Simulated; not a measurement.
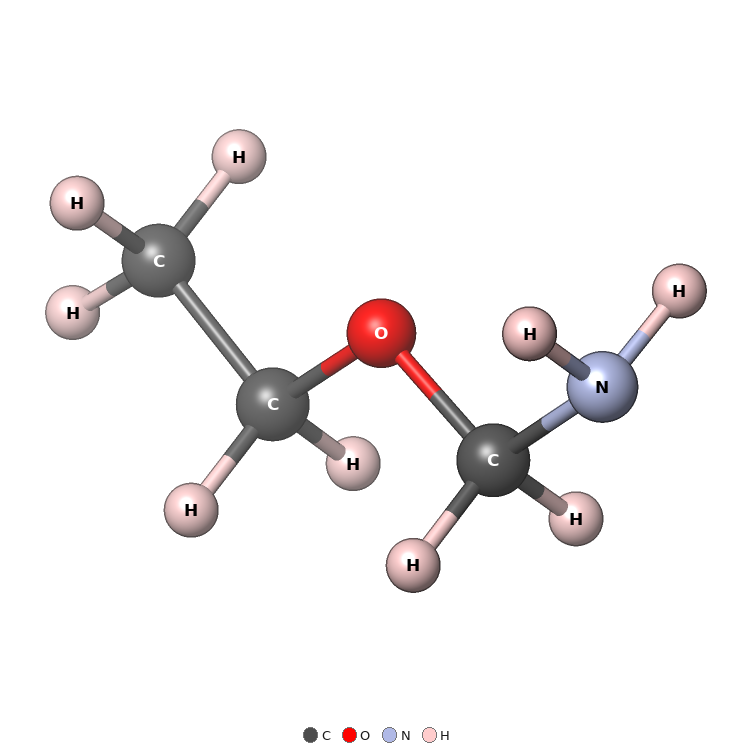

Distant atoms are faded towards the background colour. Computed geometry: PBE0-D4/def2-TZVP optimisation. No frequency run is at hand to confirm it as a minimum.

Question: Which symmetry elements does this geometry have?

Answer: It has 1 mirror plane, so the point group is Cs. The group has 2 operations. The geometry is achiral, and symmetry allows a dipole moment.

Time and hardware: the PBE0-D4/def2-TZVP relaxation behind this (14 atoms in its input) needed 19 s (wall time) on 4 threads of Arm Neoverse V1. The host was shared, so the time is rough. The program was a development build.
